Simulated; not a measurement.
A series of calculations on CH₆FGe

**1. Relaxation**

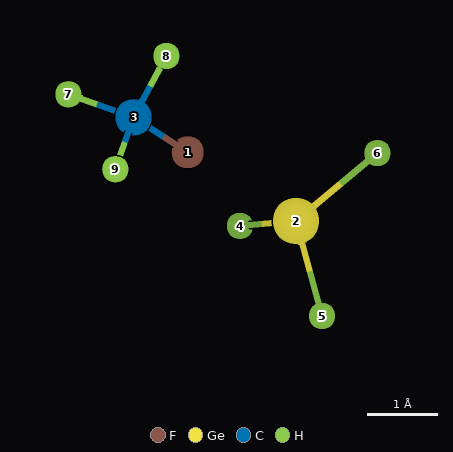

CH6FGe (multiplicity 2) (started from a transition state, displaced along its imaginary mode), before the relaxation. Style: ball-and-stick. Shown from a free direction.

All numbers below come from an electronic-structure code, UKS PBE0-D4/def2-TZVP.

Input
```yaml
crystal:
  periodic: [false, false, false]
  atoms:
    - {symbol: F, position_ang: [0.191867, -0.476695, 0.205915]}
    - {symbol: Ge, position_ang: [-0.691514, 1.656442, -0.704499]}
    - {symbol: C, position_ang: [0.641546, -1.542095, 0.656849]}
    - {symbol: H, position_ang: [0.256036, 2.724556, -0.177463]}
    - {symbol: H, position_ang: [-2.105751, 1.770204, -0.154406]}
    - {symbol: H, position_ang: [-0.636460, 1.484773, -2.215781]}
    - {symbol: H, position_ang: [1.617681, -1.365065, 1.160676]}
    - {symbol: H, position_ang: [0.793443, -2.274809, -0.166533]}
    - {symbol: H, position_ang: [-0.067148, -1.977310, 1.395342]}
basis:
  gaussian: {orbitals: def2-TZVP}
magnetization: {spin_polarized: true, initial_magnetization: 1}
hamiltonian: {xc: pbe0, dispersion: d4}
relax: {f_tol: 0.005, max_steps: 200}
```

Launched with:
```bash
dft run in.yaml --threads 8 --pin off --events-out ev --progress --plain --max-ram 19148MiB
```

Where does the relaxation end?

Answer. The atom that moves furthest after the best rigid fit is H5 (0.80 Å). Largest moves by element: H 0.80 Å, Ge 0.70 Å, C 0.66 Å, F 0.52 Å. Near-neighbour distances that change, for instance: F1–Ge2 2.482 → 3.702 Å, F1–C3 1.241 → 1.377 Å, C3–H7 1.113 → 1.092 Å, Ge2–H4 1.522 → 1.541 Å. Among the angles between lasting bonds that change: H4–Ge2–H5 113.6° → 110.7°. The energy falls by 20.2 kcal/mol in 9 accepted moves (11 points after the start). The largest force component goes from 6.4 to 0.00039 eV/Å. The line search rejected the trial steps at points 5, 8 of the run, counted from 0.

Final geometry:

```xyz
9

F     0.3614   -0.9282    0.4056
Ge   -0.9420    2.2562   -0.9593
C     0.8766   -2.1070    0.8974
H    -0.0278    3.3953   -0.4694
H    -2.3823    2.4588   -0.4516
H    -0.9159    2.1614   -2.4967
H     1.8338   -1.9029    1.3822
H     1.0204   -2.8057    0.0703
H     0.1755   -2.5278    1.6216
```

After the run, drawn alike:

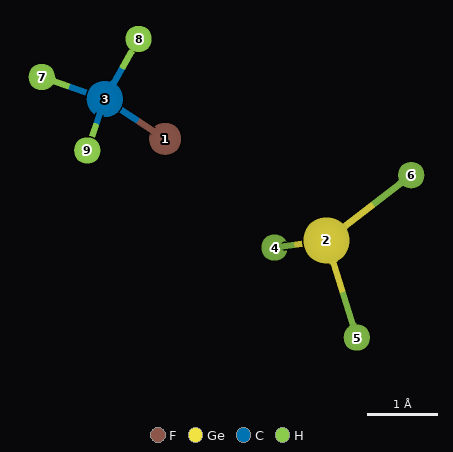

Limits of the set-up: the start holds two separate molecules, 2.5 Å apart at their closest, whose relative position is a soft coordinate.

**2. Relaxation**

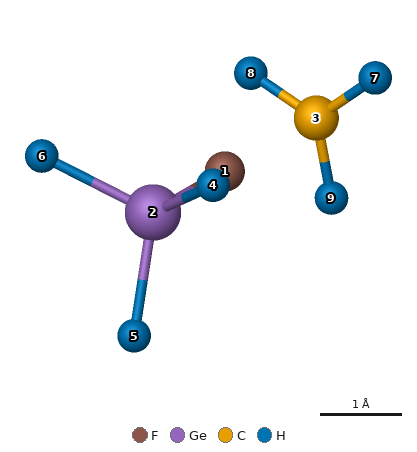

CH$_{6}$FGe (multiplicity 2) (started from a transition state, displaced along its imaginary mode), before the relaxation. Style: ball-and-stick. Shown from a free direction.

All numbers below come from UKS PBE0-D4/def2-TZVP.

Input file:
```yaml
crystal:
  periodic: [false, false, false]
  atoms:
    - {symbol: F, position_ang: [-0.022900, 0.038791, -0.013515]}
    - {symbol: Ge, position_ang: [-0.624134, 1.494276, -0.635393]}
    - {symbol: C, position_ang: [0.756992, -1.814436, 0.771923]}
    - {symbol: H, position_ang: [0.258705, 2.691776, -0.175285]}
    - {symbol: H, position_ang: [-2.081208, 1.745201, -0.145755]}
    - {symbol: H, position_ang: [-0.630841, 1.462428, -2.192327]}
    - {symbol: H, position_ang: [1.637962, -1.352189, 1.175373]}
    - {symbol: H, position_ang: [0.798244, -2.285014, -0.192238]}
    - {symbol: H, position_ang: [-0.093120, -1.980833, 1.407317]}
basis:
  gaussian: {orbitals: def2-TZVP}
magnetization: {spin_polarized: true, initial_magnetization: 1}
hamiltonian: {xc: pbe0, dispersion: d4}
relax: {f_tol: 0.005, max_steps: 200}
```

Launched with:
```bash
dft run in.yaml --threads 8 --pin off --events-out ev --progress --plain --max-ram 19148MiB
```

**Where does the relaxation end?**

The energy falls by 60.7 kJ/mol in 64 accepted moves (83 points after the start). Largest force component: 2.3 eV/Å at the start, 0.0036 eV/Å at the end. The line search rejected the trial steps at points 7, 14, 18, 26, 28, 29, 36, 38 and more of the run, counted from 0. The forces were under the threshold at step 79 (counted from 0), but the run went on from there. The largest move after the best rigid fit is that of F1, 1.83 Å. Largest moves by element: F 1.83 Å, H 1.10 Å, C 0.44 Å, Ge 0.27 Å. Among the contacts that change: F1–Ge2 1.693 → 1.745 Å, Ge2–H4 1.557 → 1.532 Å, C3–H7 1.074 → 1.081 Å. Among the angles between lasting bonds that change: F1–Ge2–H5 110.8° → 105.4°, H4–Ge2–H6 108.3° → 112.9°, H4–Ge2–H5 108.3° → 112.4°.

History of the run:

| step | E − E(0), kJ/mol | largest force component, eV/Å | note |
| --- | --- | --- | --- |
| 0 | 0.00 | 2.3145 |  |
| 1 | -37.82 | 0.7795 |  |
| 2 | -46.56 | 0.2353 |  |
| 3 | -51.17 | 0.2764 |  |
| 4 | -52.26 | 0.1550 |  |
| 5 | -52.73 | 0.0830 |  |
| 6 | -52.89 | 0.0365 |  |
| 7 | -52.64 | 0.1746 | rejected |
| 8 | -52.97 | 0.0361 |  |
| 9 | -52.98 | 0.0132 |  |
| 10 | -53.01 | 0.0796 |  |
| 14 | -52.48 | 0.5861 | rejected |
| 18 | -54.25 | 0.4593 | rejected |
| 22 | -56.43 | 0.2788 |  |
| 25 | -57.95 | 0.0187 |  |
| 29 | -57.99 | 0.0578 | rejected |
| 33 | -58.08 | 0.0689 |  |
| 37 | -58.14 | 0.0998 |  |
| 41 | -58.21 | 0.0655 |  |
| 45 | -58.30 | 0.0490 |  |
| 48 | -58.47 | 0.1144 |  |
| 52 | -58.60 | 0.0350 |  |
| 56 | -58.74 | 0.0615 |  |
| 60 | -59.04 | 0.0693 |  |
| 64 | -59.48 | 0.1281 |  |
| 68 | -60.37 | 0.1091 |  |
| 71 | -60.41 | 0.2498 | rejected |
| 75 | -60.69 | 0.0224 |  |
| 79 | -60.70 | 0.0006 |  |
| 83 | -60.70 | 0.0036 |  |

Final geometry:

```xyz
9

F    -1.7074    0.3583    0.6351
Ge   -0.7838    1.3480   -0.4667
C     1.0446   -1.6134    0.5047
H     0.4934    1.7523    0.2767
H    -1.6810    2.5520   -0.7843
H    -0.5076    0.4845   -1.7017
H     1.9130   -1.2417    1.0295
H     1.1710   -2.1630   -0.4170
H     0.0577   -1.4769    0.9239
```

After the run, drawn alike:

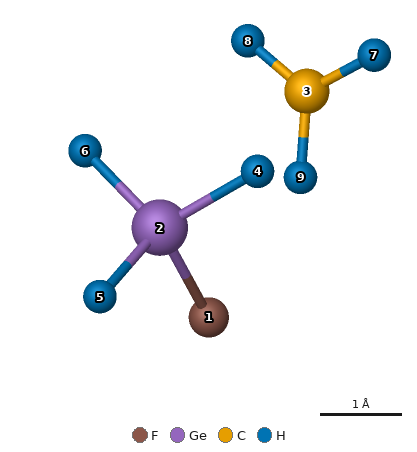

**3. Reaction**

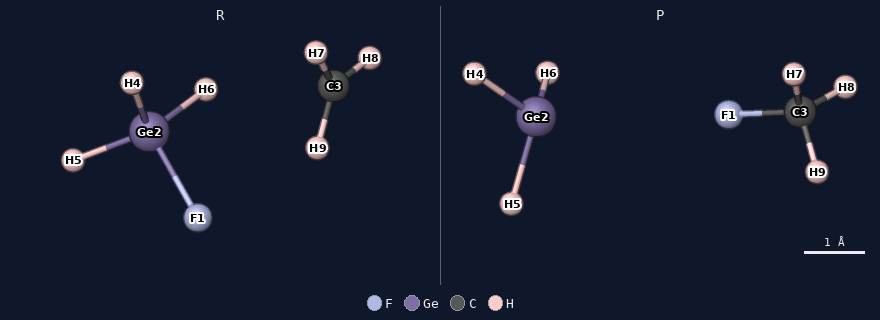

Reactant (R) and product (P) of one elementary step of CH6FGe (multiplicity 2). The picture is a ball-and-stick view, seen at a tilt.

Stationary points at PBE0-D4/def2-TZVP, single-point energies with CCSD(T)/CBS, PBE-QIDH, SPW92 (LDA) (def2-TZVPP where no basis is named). The energies are electronic, without zero-point or thermal terms, and both ends are the relaxed geometries reached downhill from the saddle, with any fragments still in contact. CCSD(T)/CBS stands for a frozen-core estimate: MP2 correlation extrapolated from def2-TZVPP and def2-QZVPP, CCSD(T) minus MP2 from the smaller set.

> What is the transition state like, and how high is the barrier?

Counted by bonded pieces, R holds CH₃ + GeH₃F and P holds CH₃F + GeH₃. From R over the saddle to P, a bond forms: F1–C3 (3.39 → 1.70 → 1.38 Å). A bond breaks: F1–Ge2 (1.75 → 2.09 → 3.70 Å). The saddle has one imaginary mode, 787i cm⁻¹. The end P keeps a soft imaginary mode of 72i cm⁻¹, so it isn't quite a minimum. With CCSD(T)/CBS the barrier is 1.89 eV from R and 1.16 eV from P, and P lies 0.73 eV above R.

```tsv
level	barrier from R (eV)	barrier from P (eV)	P less R (eV)
CCSD(T)/CBS	1.89	1.16	0.73
PBE-QIDH	1.97	1.29	0.68
SPW92 (LDA)	0.95	0.58	0.37
```

Against CCSD(T)/CBS, PBE-QIDH comes closest on the barrier from R (+0.08 eV) and SPW92 (LDA) misses most (−0.94 eV).

The saddle point in the same view, with dashed sticks for the bonds that form or break:

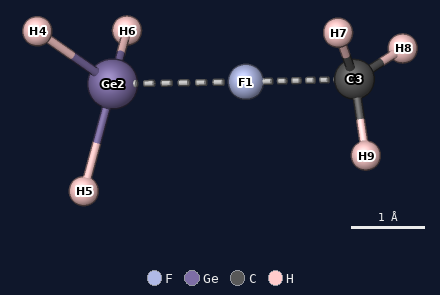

Limits of the set-up: the start holds two separate molecules, 2.6 Å apart at their closest, whose relative position is a soft coordinate.

**4. Reaction**

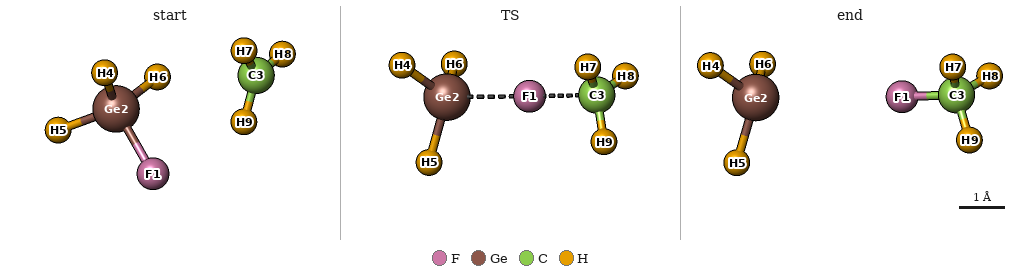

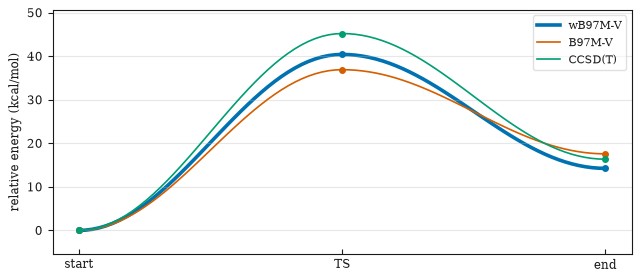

A reaction step of CH6FGe (multiplicity 2), with its energy diagram. The picture is a ball-and-stick view, seen at a tilt. Dashed sticks mark bonds that form or break.

Stationary points at PBE0-D4/def2-TZVP, single-point energies with wB97M-V, B97M-V, CCSD(T) (def2-TZVPP where no basis is named). The energies are electronic, without zero-point or thermal terms, and both ends are the relaxed geometries reached downhill from the saddle, with any fragments still in contact.

> What happens, and what does it cost?

Counted by bonded pieces, the start holds CH₃ + GeH₃F and the end holds CH₃F + GeH₃. From the start over the saddle to the end, a bond forms: F1–C3 (3.39 → 1.70 → 1.38 Å). A bond breaks: F1–Ge2 (1.75 → 2.09 → 3.70 Å). The saddle has one imaginary mode, 787i cm⁻¹. The end the end keeps a soft imaginary mode of 72i cm⁻¹, so it isn't quite a minimum. With wB97M-V the barrier is 40.4 kcal/mol from the start and 26.2 kcal/mol from the end, and the end lies 14.3 kcal/mol above the start.

```csv
level,barrier from the start (kcal/mol),barrier from the end (kcal/mol),the end less the start (kcal/mol)
wB97M-V,40.4,26.2,14.3
B97M-V,36.9,19.3,17.6
CCSD(T),45.2,28.9,16.4
```

Limits of the set-up: the start holds two separate molecules, 2.6 Å apart at their closest, whose relative position is a soft coordinate.

Timing: 20 of the runs behind this (inputs of 9 atoms) took 0.7 s to 2.3 min of wall time each (median 5.5 s), on 8 threads of Arm Neoverse V1. Among them: B97M-V/def2-TZVPP (3 runs), 4.5 to 5.5 s each; wB97M-V/def2-TZVPP (3 runs), 4.3 to 5.5 s each; PBE0-D4/def2-TZVP vibrational analysis (3 runs), 42 to 48 s each; PBE0-D4/def2-TZVP (2 runs), 17 s to 2 min each; CCSD(T)/def2-TZVPP (3 runs), 2.2 to 2.3 min each. Each time covers all that its run computed. The hosts were shared with other jobs. The program was a development build.
